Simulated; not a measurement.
# CuH6Pt: a trial structure relaxed, part 2 of 4

Where does CuH6Pt go from the start given, KAsF6 type (R-3m, No. 166)?

DFT PBE, scalar-relativistic, plane waves, PAW. The steps go on from the part before.

### 3 Rough relaxation on the coarse mesh

Edit input.yaml of step 2 so:

```diff
@@ -27 +27,6 @@
   eigenvalues: true
+relax:
+  adjacent_minimum: "off"
+  f_tol: 0.04
+  max_steps: 70
+  cell: { stress_tol: 0.4 }
```

Launch:

```
> dft run input.yaml --threads 1 --pin off --max-ram 2560MiB --backend cpu --events-out ev --progress --plain --runs-dir out
```

Log:

```text
Warning: RAYON_NUM_THREADS=1 ignored (pool sized by the plan → 1); use --threads N
[... 10 set-up lines as earlier in the session ...]
Crystal: 8 atoms, lattice volume = 59.724 Å³
Basis set: ecut = 420 eV, 1165 PW (Γ), exchange–correlation on 54×54×54 points (8 copies of the dense FFT grid, shifted against one another)
Bands: 30, of which v1, the nominal top of the filled ones, is band 22 counted from 1 (21 counted from 0)
[... 2 set-up lines as earlier in the session ...]
k-points: 32 of 216
[... 10 set-up lines as earlier in the session ...]
SCF iter   1: F=—  HF=-19237.829449 eV  |F-HF|=—  |Δ(HF+E_count)|=         —  Δρ=1.18e-2  dr2=1.02e-1  ethr=1.77e-3  ⟨swp⟩=5.9  Hψ=4325  notcnv=0  defer=7
preconditioner: auto → Kerker (q_TF=auto, 2.583 Å⁻¹)  [metal: Δε(μ)=0.043 eV  Ē_g=11.546 eV  σ=0.100 eV  W_gap=0.24  n_scr=18 (ndim 8)  ℏωp=25.0 eV  f_vac=0.000  D(μ)=3.32/eV (n_scr^D=24)]
SCF iter   2: F=—  HF=-19237.818699 eV  |F-HF|=—  |Δ(HF+E_count)|=   1.08e-2  Δρ=5.38e-3  dr2=3.30e-2  ethr=2.38e-4  ⟨swp⟩=1.1  Hψ=1223  notcnv=0  defer=14
SCF iter   3: F=—  HF=-19237.812917 eV  |F-HF|=—  |Δ(HF+E_count)|=   5.78e-3  Δρ=3.18e-3  dr2=8.90e-3  ethr=7.67e-5  ⟨swp⟩=1.9  Hψ=1305  notcnv=0  defer=14
SCF iter   4: F=—  HF=-19237.811682 eV  |F-HF|=—  |Δ(HF+E_count)|=   1.23e-3  Δρ=7.25e-4  dr2=3.20e-4  ethr=2.07e-5  ⟨swp⟩=1.6  Hψ=924  notcnv=0  defer=14
SCF iter   5: F=—  HF=-19237.811739 eV  |F-HF|=—  |Δ(HF+E_count)|=   5.65e-5  Δρ=2.43e-4  dr2=3.31e-5  ethr=7.43e-7  ⟨swp⟩=2.5  Hψ=1326  notcnv=0  defer=14
SCF iter   6: F=—  HF=-19237.811730 eV  |F-HF|=—  |Δ(HF+E_count)|=   9.10e-6  Δρ=7.60e-5  dr2=3.34e-6  ethr=7.70e-8  ⟨swp⟩=2.3  Hψ=1230  notcnv=0  defer=14
SCF iter   7: F=—  HF=-19237.811732 eV  |F-HF|=—  |Δ(HF+E_count)|=   1.86e-6  Δρ=2.58e-5  dr2=4.17e-7  ethr=7.76e-9  ⟨swp⟩=2.0  Hψ=1510  notcnv=0  defer=14
SCF iter   8: F=-19237.811732 eV  HF=-19237.811732 eV  |F-HF|=1.65e-8  |Δ(HF+E_count)|=   2.62e-7  Δρ=6.20e-6  dr2=1.45e-8  ethr=2.33e-10  ⟨swp⟩=8.9  Hψ=4286  notcnv=0
SCF 1 converged in 8 iterations: F = -19237.811732 eV  dr2 = 1.45e-8
relax step   1: F+E_penalty+E_count = -19237.81173192 eV  Δ(F+E_penalty+E_count) = +0.000e0 eV  max|allowed force component| = 3.784e0 eV/Å  Δτ_max = 0.0000 Å  P = +32.878 GPa  Ω = 59.724 Å³  (8 SCF iters, dr2 threshold 1.00e-7 eV, accepted)
Crystal: 8 atoms, lattice volume = 59.194 Å³
Basis set: ecut = 420 eV, 1183 PW (Γ), exchange–correlation on 54×54×54 points (8 copies of the dense FFT grid, shifted against one another)
Initial density: handed on by an earlier stage of this run
Initial wavefunctions: those handed on with the density
iter 1 solved again at ethr=1.26e-3 eV; its pass at ethr=3.10e-3 eV (dr2=5.42e-1 eV) is discarded
SCF iter   1: F=—  HF=-19240.399718 eV  |F-HF|=—  |Δ(HF+E_count)|=         —  Δρ=2.98e-2  dr2=5.42e-1  ethr=1.26e-3  ⟨swp⟩=1.7  Hψ=5690  notcnv=0
preconditioner: auto → Kerker (q_TF=auto, 2.587 Å⁻¹)  [metal: Δε(μ)=0.046 eV  Ē_g=10.952 eV  σ=0.100 eV  W_gap=0.24  n_scr=18 (ndim 8)  ℏωp=25.1 eV  f_vac=0.000  D(μ)=3.54/eV (n_scr^D=24)]
SCF iter   2: F=—  HF=-19240.346665 eV  |F-HF|=—  |Δ(HF+E_count)|=   5.31e-2  Δρ=1.69e-2  dr2=2.16e-1  ethr=1.26e-3  ⟨swp⟩=2.0  Hψ=1073  notcnv=0
SCF iter   3: F=—  HF=-19240.306164 eV  |F-HF|=—  |Δ(HF+E_count)|=   4.05e-2  Δρ=6.39e-3  dr2=1.66e-2  ethr=5.03e-4  ⟨swp⟩=2.2  Hψ=1290  notcnv=0
SCF iter   4: F=—  HF=-19240.300905 eV  |F-HF|=—  |Δ(HF+E_count)|=   5.26e-3  Δρ=2.02e-3  dr2=2.58e-3  ethr=3.86e-5  ⟨swp⟩=2.1  Hψ=1556  notcnv=0
SCF iter   5: F=—  HF=-19240.300712 eV  |F-HF|=—  |Δ(HF+E_count)|=   1.92e-4  Δρ=4.23e-4  dr2=1.51e-4  ethr=6.00e-6  ⟨swp⟩=2.5  Hψ=1372  notcnv=0
SCF iter   6: F=—  HF=-19240.300699 eV  |F-HF|=—  |Δ(HF+E_count)|=   1.29e-5  Δρ=1.46e-4  dr2=1.19e-5  ethr=3.52e-7  ⟨swp⟩=2.4  Hψ=1264  notcnv=0
SCF iter   7: F=—  HF=-19240.300702 eV  |F-HF|=—  |Δ(HF+E_count)|=   2.20e-6  Δρ=4.69e-5  dr2=9.69e-7  ethr=2.76e-8  ⟨swp⟩=2.0  Hψ=1471  notcnv=0
SCF iter   8: F=-19240.300702 eV  HF=-19240.300702 eV  |F-HF|=6.66e-8  |Δ(HF+E_count)|=   3.46e-7  Δρ=1.19e-5  dr2=9.88e-8  ethr=1.86e-9  ⟨swp⟩=8.2  Hψ=4704  notcnv=0
SCF 2 converged in 8 iterations: F = -19240.300702 eV  dr2 = 9.88e-8
relax step   2: F+E_penalty+E_count = -19240.30070184 eV  Δ(F+E_penalty+E_count) = -2.489e0 eV  max|allowed force component| = 3.787e-1 eV/Å  Δτ_max = 0.1716 Å  P = +3.739 GPa  Ω = 59.194 Å³  energy of the carried Pulay correction = +1.012e-3 eV  (8 SCF iters, dr2 threshold 8.00e-7 eV, accepted)
Crystal: 8 atoms, lattice volume = 59.547 Å³
Basis set: ecut = 420 eV, 1175 PW (Γ), exchange–correlation on 54×54×54 points (8 copies of the dense FFT grid, shifted against one another)
iter 1 solved again at ethr=6.48e-5 eV; its pass at ethr=3.10e-3 eV (dr2=2.78e-2 eV) is discarded
SCF iter   1: F=—  HF=-19240.573485 eV  |F-HF|=—  |Δ(HF+E_count)|=         —  Δρ=9.85e-3  dr2=2.80e-2  ethr=6.48e-5  ⟨swp⟩=2.0  Hψ=6661  notcnv=0
preconditioner: auto → Kerker (q_TF=auto, 2.584 Å⁻¹)  [metal: Δε(μ)=0.038 eV  Ē_g=11.060 eV  σ=0.100 eV  W_gap=0.21  n_scr=12 (ndim 8)  ℏωp=25.0 eV  f_vac=0.000  D(μ)=3.75/eV (n_scr^D=42)]
SCF iter   2: F=—  HF=-19240.570779 eV  |F-HF|=—  |Δ(HF+E_count)|=   2.71e-3  Δρ=5.10e-3  dr2=1.09e-2  ethr=6.48e-5  ⟨swp⟩=1.9  Hψ=1136  notcnv=0
SCF iter   3: F=—  HF=-19240.569591 eV  |F-HF|=—  |Δ(HF+E_count)|=   1.19e-3  Δρ=1.78e-3  dr2=1.47e-3  ethr=2.53e-5  ⟨swp⟩=1.0  Hψ=960  notcnv=0
SCF iter   4: F=—  HF=-19240.569417 eV  |F-HF|=—  |Δ(HF+E_count)|=   1.74e-4  Δρ=6.09e-4  dr2=1.95e-4  ethr=3.41e-6  ⟨swp⟩=2.0  Hψ=1580  notcnv=0
SCF iter   5: F=—  HF=-19240.569384 eV  |F-HF|=—  |Δ(HF+E_count)|=   3.23e-5  Δρ=1.17e-4  dr2=1.53e-5  ethr=4.54e-7  ⟨swp⟩=1.0  Hψ=960  notcnv=0
SCF iter   6: F=—  HF=-19240.569386 eV  |F-HF|=—  |Δ(HF+E_count)|=   1.76e-6  Δρ=6.49e-5  dr2=1.69e-6  ethr=3.57e-8  ⟨swp⟩=2.3  Hψ=1562  notcnv=0
SCF iter   7: F=-19240.569387 eV  HF=-19240.569387 eV  |F-HF|=4.42e-8  |Δ(HF+E_count)|=   7.19e-7  Δρ=1.82e-5  dr2=1.33e-7  ethr=1.86e-9  ⟨swp⟩=6.9  Hψ=4668  notcnv=0
SCF 3 converged in 7 iterations: F = -19240.569387 eV  dr2 = 1.33e-7
relax step   3: F+E_penalty+E_count = -19240.56938678 eV  Δ(F+E_penalty+E_count) = -2.687e-1 eV  max|allowed force component| = 1.780e-1 eV/Å  Δτ_max = 0.0246 Å  P = +1.208 GPa  Ω = 59.547 Å³  energy of the carried Pulay correction = +3.360e-4 eV  (7 SCF iters, dr2 threshold 8.00e-7 eV, accepted)
[... from here on, the SCF cycles and remarks between the steps are left out ...]
relax step   4: F+E_penalty+E_count = -19240.81412158 eV  Δ(F+E_penalty+E_count) = -2.447e-1 eV  max|allowed force component| = 2.335e-1 eV/Å  Δτ_max = 0.0697 Å  P = +2.744 GPa  Ω = 60.422 Å³  energy of the carried Pulay correction = -1.318e-3 eV  (7 SCF iters, dr2 threshold 8.00e-7 eV, accepted)
relax step   5: F+E_penalty+E_count = -19241.14060853 eV  Δ(F+E_penalty+E_count) = -3.265e-1 eV  max|allowed force component| = 2.991e-1 eV/Å  Δτ_max = 0.1473 Å  P = +2.195 GPa  Ω = 65.044 Å³  energy of the carried Pulay correction = -9.676e-3 eV  (8 SCF iters, dr2 threshold 8.00e-7 eV, accepted)
relax step   6: F+E_penalty+E_count = -19241.29495390 eV  Δ(F+E_penalty+E_count) = -1.543e-1 eV  max|allowed force component| = 1.496e-1 eV/Å  Δτ_max = 0.1226 Å  P = +1.309 GPa  Ω = 66.981 Å³  energy of the carried Pulay correction = -1.300e-2 eV  (7 SCF iters, dr2 threshold 8.00e-7 eV, accepted)
relax step   7: F+E_penalty+E_count = -19241.28232937 eV  Δ(F+E_penalty+E_count) = +1.262e-2 eV  max|allowed force component| = 9.655e-2 eV/Å  Δτ_max = 0.1051 Å  P = +2.194 GPa  Ω = 68.759 Å³  energy of the carried Pulay correction = -1.596e-2 eV  (8 SCF iters, dr2 threshold 8.00e-7 eV, rejected (line search))
relax step   8: F+E_penalty+E_count = -19241.31684027 eV  Δ(F+E_penalty+E_count) = -2.189e-2 eV  max|allowed force component| = 5.155e-2 eV/Å  Δτ_max = 0.0364 Å  P = -0.311 GPa  Ω = 68.548 Å³  energy of the carried Pulay correction = -1.561e-2 eV  (9 SCF iters, accepted)
relax step   9: F+E_penalty+E_count = -19241.32129740 eV  Δ(F+E_penalty+E_count) = -4.457e-3 eV  max|allowed force component| = 3.501e-3 eV/Å  Δτ_max = 0.0251 Å  P = +0.018 GPa  Ω = 68.537 Å³  energy of the carried Pulay correction = -1.559e-2 eV  (7 SCF iters, dr2 threshold 8.00e-7 eV, accepted)
relax step  10: F+E_penalty+E_count = -19241.44970959 eV  Δ(F+E_penalty+E_count) = -1.284e-1 eV  max|allowed force component| = 4.001e-3 eV/Å  Δτ_max = 0.0000 Å  P = +2.502 GPa  Ω = 68.537 Å³  stress off target by 3.75e0 GPa  SCF on the basis re-selected at this cell (its energy is not comparable with the rows above)  (9 SCF iters)
relax step  11: F+E_penalty+E_count = -19241.53083770 eV  Δ(F+E_penalty+E_count) = -8.113e-2 eV  max|allowed force component| = 2.708e-2 eV/Å  Δτ_max = 0.0309 Å  P = +1.946 GPa  Ω = 72.412 Å³  energy of the carried Pulay correction = -5.858e-3 eV  (8 SCF iters, dr2 threshold 8.00e-7 eV, accepted)
relax step  12: F+E_penalty+E_count = -19241.60598405 eV  Δ(F+E_penalty+E_count) = -7.515e-2 eV  max|allowed force component| = 5.884e-2 eV/Å  Δτ_max = 0.0483 Å  P = +1.767 GPa  Ω = 78.180 Å³  energy of the carried Pulay correction = -1.774e-2 eV  (8 SCF iters, dr2 threshold 8.00e-7 eV, accepted)
relax step  13: F+E_penalty+E_count = -19241.62425749 eV  Δ(F+E_penalty+E_count) = -1.827e-2 eV  max|allowed force component| = 1.010e-1 eV/Å  Δτ_max = 0.0218 Å  P = -0.364 GPa  Ω = 82.990 Å³  energy of the carried Pulay correction = -3.056e-2 eV  (8 SCF iters, dr2 threshold 8.00e-7 eV, accepted)
relax step  14: F+E_penalty+E_count = -19241.62310193 eV  Δ(F+E_penalty+E_count) = +1.156e-3 eV  max|allowed force component| = 3.362e-2 eV/Å  Δτ_max = 0.0252 Å  P = +0.085 GPa  Ω = 85.743 Å³  energy of the carried Pulay correction = -3.774e-2 eV  (8 SCF iters, dr2 threshold 8.00e-7 eV, accepted)
relax step  15: F+E_penalty+E_count = -19241.68476098 eV  Δ(F+E_penalty+E_count) = -6.166e-2 eV  max|allowed force component| = 3.172e-2 eV/Å  Δτ_max = 0.0000 Å  P = +0.786 GPa  Ω = 85.743 Å³  stress off target by 1.08e0 GPa  SCF on the basis re-selected at this cell (its energy is not comparable with the rows above)  (9 SCF iters)
relax step  16: F+E_penalty+E_count = -19241.69730791 eV  Δ(F+E_penalty+E_count) = -1.255e-2 eV  max|allowed force component| = 4.750e-3 eV/Å  Δτ_max = 0.0151 Å  P = +0.514 GPa  Ω = 89.113 Å³  energy of the carried Pulay correction = -3.957e-3 eV  (8 SCF iters, dr2 threshold 8.00e-7 eV, accepted)
relax step  17: F+E_penalty+E_count = -19241.70764915 eV  Δ(F+E_penalty+E_count) = -1.034e-2 eV  max|allowed force component| = 2.212e-2 eV/Å  Δτ_max = 0.0359 Å  P = +0.344 GPa  Ω = 95.873 Å³  energy of the carried Pulay correction = -1.432e-2 eV  (8 SCF iters, dr2 threshold 8.00e-7 eV, accepted)
relax step  18: F+E_penalty+E_count = -19241.69972182 eV  Δ(F+E_penalty+E_count) = +7.927e-3 eV  max|allowed force component| = 3.641e-2 eV/Å  Δτ_max = 0.0319 Å  P = +0.153 GPa  Ω = 102.591 Å³  energy of the carried Pulay correction = -2.815e-2 eV  (9 SCF iters, dr2 threshold 5.94e-7 eV, accepted)
relax step  19: F+E_penalty+E_count = -19241.70469230 eV  Δ(F+E_penalty+E_count) = -4.970e-3 eV  max|allowed force component| = 9.236e-3 eV/Å  Δτ_max = 0.0113 Å  P = -0.024 GPa  Ω = 100.684 Å³  energy of the carried Pulay correction = -2.390e-2 eV  (9 SCF iters, accepted)
iter 1 solved again at ethr=3.33e-7 eV; its pass at ethr=3.10e-3 eV (dr2=1.43e-4 eV) is discarded
SCF iter   1: F=—  HF=-19241.684349 eV  |F-HF|=—  |Δ(HF+E_count)|=         —  Δρ=1.52e-3  dr2=9.61e-5  ethr=3.33e-7  ⟨swp⟩=3.1  Hψ=6835  notcnv=0
preconditioner: auto → LDOS  [metal: Δε(μ)=0.045 eV  Ē_g=10.366 eV  σ=0.100 eV  W_gap=0.24  n_scr=18 (ndim 8)  ℏωp=19.2 eV  f_vac=0.308  D(μ)=2.49/eV (n_scr^D=12)  β→1.0]
SCF iter   2: F=—  HF=-19241.731940 eV  |F-HF|=—  |Δ(HF+E_count)|=   4.76e-2  Δρ=1.44e-3  dr2=1.35e-3  ethr=2.24e-7  ⟨swp⟩=2.0  Hψ=1846  notcnv=0  recentre
SCF iter   3: F=—  HF=-19241.724609 eV  |F-HF|=—  |Δ(HF+E_count)|=   7.33e-3  Δρ=7.54e-4  dr2=2.52e-4  ethr=2.24e-7  ⟨swp⟩=2.0  Hψ=1658  notcnv=0
SCF iter   4: F=—  HF=-19241.729799 eV  |F-HF|=—  |Δ(HF+E_count)|=   5.19e-3  Δρ=8.30e-4  dr2=3.91e-4  ethr=2.24e-7  ⟨swp⟩=2.0  Hψ=1384  notcnv=0
SCF iter   5: F=—  HF=-19241.731581 eV  |F-HF|=—  |Δ(HF+E_count)|=   1.78e-3  Δρ=2.49e-4  dr2=4.50e-5  ethr=2.24e-7  ⟨swp⟩=2.1  Hψ=1314  notcnv=0
SCF iter   6: F=—  HF=-19241.731678 eV  |F-HF|=—  |Δ(HF+E_count)|=   9.67e-5  Δρ=1.27e-4  dr2=1.06e-5  ethr=1.05e-7  ⟨swp⟩=2.0  Hψ=1365  notcnv=0
SCF iter   7: F=—  HF=-19241.731679 eV  |F-HF|=—  |Δ(HF+E_count)|=   1.30e-6  Δρ=2.67e-5  dr2=5.39e-7  ethr=2.46e-8  ⟨swp⟩=2.0  Hψ=1245  notcnv=0
SCF iter   8: F=—  HF=-19241.731689 eV  |F-HF|=—  |Δ(HF+E_count)|=   9.33e-6  Δρ=5.20e-6  dr2=1.44e-8  ethr=1.25e-9  ⟨swp⟩=2.0  Hψ=1287  notcnv=0
SCF iter   9: F=-19241.731689 eV  HF=-19241.731689 eV  |F-HF|=5.88e-9  |Δ(HF+E_count)|=   1.73e-7  Δρ=1.11e-6  dr2=8.96e-10  ethr=1.19e-11  ⟨swp⟩=6.0  Hψ=4025  notcnv=0
SCF 20 converged in 9 iterations: F = -19241.731689 eV  dr2 = 8.96e-10
relax step  20: F+E_penalty+E_count = -19241.73168874 eV  Δ(F+E_penalty+E_count) = -2.700e-2 eV  max|allowed force component| = 9.913e-3 eV/Å  Δτ_max = 0.0000 Å  P = +0.052 GPa  Ω = 100.684 Å³  stress off target by 1.93e-1 GPa  SCF on the basis re-selected at this cell (its energy is not comparable with the rows above)  (9 SCF iters)
basis re-selected at this cell: Δ(F+E_penalty+E_count) = -2.700e-2 eV, ΔP = +0.076 GPa vs the last step (what re-selecting the basis moved, of the pressure what is left beyond the Pulay correction that the steps carried, after the strain that the cell walked since its last selection, with what the two solves' SCF thresholds leave and, on support functions, any second-order correction that the steps lacked; it is no measure of the basis error at this ecutwfc). This SCF's stress stands 1.93e-1 GPa from its target on what of the cell is left free (relax.cell.stress_tol is 4.00e-1 GPa) and its largest allowed force component is 9.91e-3 eV/Å (relax.f_tol is 4.00e-2 eV/Å): within both
SCF converged after 9 iterations
Free energy (F): -19241.731689 eV
Harris-Foulkes:  -19241.731689 eV  (|F-HF|=5.88e-9)
Internal energy: -19241.719288 eV  (E = F + TS)
E sigma→0 (E₀):  -19241.725489 eV
Entropy (-TS):   -0.012400 eV (-1.550 meV/atom)
Fermi energy:    2.352864 eV
--- Per-component energies (eV) ---
  E_band       = -1149.114244
  E_kinetic    = 1012.321966
  E_local      = -10558.795294  (includes V_loc(G=0)·N_el)
  E_nonlocal   = 592.141618
  E_hartree    = 4514.250564
  E_xc         = -403.125201
  E_vxc        = -485.081514  (∫ρ·V_xc dr)
  E_paw        = -11116.295340  (= ΣΔE_a)
  E_vpaw       = -738.196963  (= ΣTr[D̂ρ^β])
  E_aug_tail   = -0.006211  (compensation charges beyond the density's cutoff)
  E_ewald      = -3282.211389
  E_smearing   = -0.012400  (= −TS)
  E_closure    = -0.000000  (closes the sum)
  Σ components = -19241.731689   (vs F -19241.731689, Δ=0.00e0)
--- Forces (eV/Å), atoms counted from 1 ---
  atom   1  Cu     0.00000000    -0.00000000     0.00000000
  atom   2  H     -0.00000000    -0.00991312    -0.00528898
  atom   3  H      0.00858501     0.00495656    -0.00528898
  atom   4  H     -0.00858501     0.00495656    -0.00528898
  atom   5  H     -0.00858501    -0.00495656     0.00528898
  atom   6  H      0.00000000     0.00991312     0.00528898
  atom   7  H      0.00858501    -0.00495656     0.00528898
  atom   8  Pt     0.00000000     0.00000000     0.00000000
  max |Σ_I F_I| component: 3.47e-18 eV/Å
--- Stress (GPa, compression-positive) ---
        0.174548       0.000000       0.000000
        0.000000       0.174548      -0.000000
        0.000000      -0.000000      -0.193427
  P = ⅓ Tr σ = 0.0519 GPa (0.519 kbar)
--- Band table (eV; the first three rows and the last of 32) ---
  k-point 0: bands = ["-110.1363", "-96.0211", "-67.6506", "-67.4297", "-67.4297", "-50.5792", "-50.0655", "-50.0655", "-6.1689", "-3.9647", "-3.9647", "-1.5824", "-0.5513", "-0.4627", "-0.4627", "0.1634", "0.1634", "0.7218", "0.7218", "0.7455", "0.7455", "0.8571", "7.1163", "7.1163", "7.5606", "9.3369", "9.4270", "9.4270", "11.4369", "12.2649"]
  k-point 1: bands = ["-110.1363", "-96.0211", "-67.6503", "-67.4297", "-67.4297", "-50.5801", "-50.0655", "-50.0655", "-5.9256", "-3.8951", "-3.8667", "-1.4414", "-1.1198", "-0.5559", "-0.5204", "-0.3400", "-0.2706", "0.3762", "0.3912", "0.7069", "1.6031", "1.6146", "6.4030", "6.8219", "8.2302", "9.4172", "9.7290", "10.1053", "11.5396", "12.6786"]
  k-point 2: bands = ["-110.1363", "-96.0211", "-67.6499", "-67.4297", "-67.4297", "-50.5818", "-50.0655", "-50.0655", "-5.2508", "-3.7275", "-3.6223", "-2.3518", "-1.3058", "-1.2717", "-0.9304", "-0.2426", "-0.1840", "0.1929", "0.2176", "0.2858", "2.3036", "2.3184", "5.4777", "6.4935", "9.7382", "9.9340", "9.9674", "10.9216", "11.8813", "12.0524"]
  k-point 31: bands = ["-110.1363", "-96.0211", "-67.6498", "-67.4297", "-67.4297", "-50.5826", "-50.0655", "-50.0655", "-4.5536", "-3.7413", "-3.7413", "-2.9049", "-1.5096", "-1.5096", "-0.3736", "-0.0963", "-0.0156", "-0.0156", "0.0781", "0.0781", "2.6984", "2.6984", "4.5848", "4.5848", "9.3225", "9.3225", "9.9471", "11.7944", "13.4179", "13.4179"]
--- Relaxed structure (17 steps of the walk, 16 accepted, 3 SCFs on fresh bases) ---
  F+E_penalty+E_count = -19241.73168874 eV   max|allowed force component| = 9.913e-3 eV/Å   (the final SCF, on the basis selected at the relaxed cell)
  cell:  # Å, volume = 100.6836 Å³
    - [4.235870011231735, 2.445580691250747, 1.6198795104363335]
    - [-4.235870011231735, 2.445580691250747, 1.6198795104363335]
    - [4.0453091106711784e-33, -4.89116138245997, 1.6198795104990242]
  atoms:
    - { symbol: Cu, position: [0.4999999999999999, 0.4999999999999999, 0.5] }
    - { symbol: H, position: [0.31679826224491026, 0.31679826224491026, 1.0602265292725634] }
    - { symbol: H, position: [1.0602265292725637, 0.31679826224491026, 0.3167982622449105] }
    - { symbol: H, position: [0.31679826224491026, 1.0602265292725637, 0.3167982622449104] }
    - { symbol: H, position: [-0.060226529272563945, 0.6832017377550895, 0.6832017377550894] }
    - { symbol: H, position: [0.6832017377550894, 0.6832017377550894, -0.060226529272563556] }
    - { symbol: H, position: [0.6832017377550895, -0.060226529272563945, 0.6832017377550894] }
    - { symbol: Pt, position: [1.0778699453425472e-18, 4.943913049190955e-19, -7.29791350382031e-19] }
```

Wall time 83 s (1 thread of Arm Neoverse V2, shared host); peak memory 0.42 GiB.

The steps of the relaxation:

| step | E - E(step 1) (eV/cell) | largest force component (eV/Å) | pressure (GPa) | volume (Å³) |
| --- | --- | --- | --- | --- |
| 1 | 0.0000 | 3.7845 | 32.88 | 59.72 |
| 2 | -2.4890 | 0.3787 | 3.74 | 59.19 |
| 3 | -2.7577 | 0.1780 | 1.21 | 59.55 |
| 4 | -3.0024 | 0.2335 | 2.74 | 60.42 |
| 5 | -3.3289 | 0.2991 | 2.20 | 65.04 |
| 6 | -3.4832 | 0.1496 | 1.31 | 66.98 |
| 7 | -3.4706 | 0.0966 | 2.19 | 68.76 |
| 8 | -3.5051 | 0.0516 | -0.31 | 68.55 |
| 9 | -3.5096 | 0.0035 | 0.02 | 68.54 |
| 10 | -3.6380 | 0.0040 | 2.50 | 68.54 |
| 11 | -3.7191 | 0.0271 | 1.95 | 72.41 |
| 12 | -3.7943 | 0.0588 | 1.77 | 78.18 |
| 13 | -3.8125 | 0.1010 | -0.36 | 82.99 |
| 14 | -3.8114 | 0.0336 | 0.09 | 85.74 |
| 15 | -3.8730 | 0.0317 | 0.79 | 85.74 |
| 16 | -3.8856 | 0.0047 | 0.51 | 89.11 |
| 17 | -3.8959 | 0.0221 | 0.34 | 95.87 |
| 18 | -3.8880 | 0.0364 | 0.15 | 102.59 |
| 19 | -3.8930 | 0.0092 | -0.02 | 100.68 |
| 20 | -3.9200 | 0.0099 | 0.05 | 100.68 |

Step 1 is the start. Steps 10, 15, 20 each repeat the geometry before them on a plane-wave basis chosen anew, so the energy can jump there without any move. Step 7 was tried and not accepted. The walk judges its steps with a correction for the finite basis (Pulay term) that this column leaves out, so accepted steps can climb here and lower ones be refused.

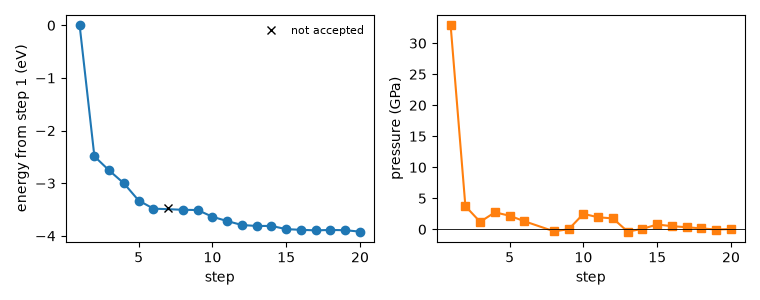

Energy and pressure along the relaxation.

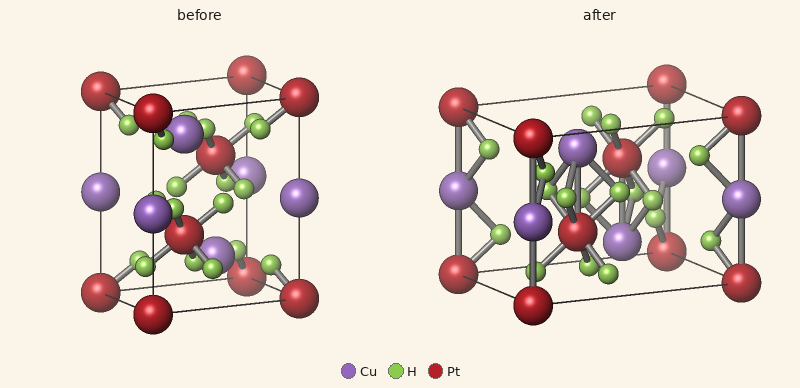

The structure before (left) and after (right) the relaxation, drawn at the same scale.

Lengths and angles in the start's conventional setting:

|  | before | after | change |
| --- | --- | --- | --- |
| a (Å) | 5.946 | 8.472 | +42.5 % |
| b (Å) | 5.946 | 8.472 | +42.5 % |
| c (Å) | 5.852 | 4.860 | -17.0 % |
| volume (Å³/atom) | 7.47 | 12.59 | +68.6 % |
| shortest distance (Å) | 1.465 | 1.685 | +15.0 % |
| space group (0.01 Å) | R-3m | R-3m | same |

The end holds layers, chains or molecules that no bond joins, and this functional has no dispersion term, so the space between them comes out too large.

Forces and stress were held to the start's 12 operations: a distortion of lower symmetry was not tested.

(Part 2 of 4 ends here.)
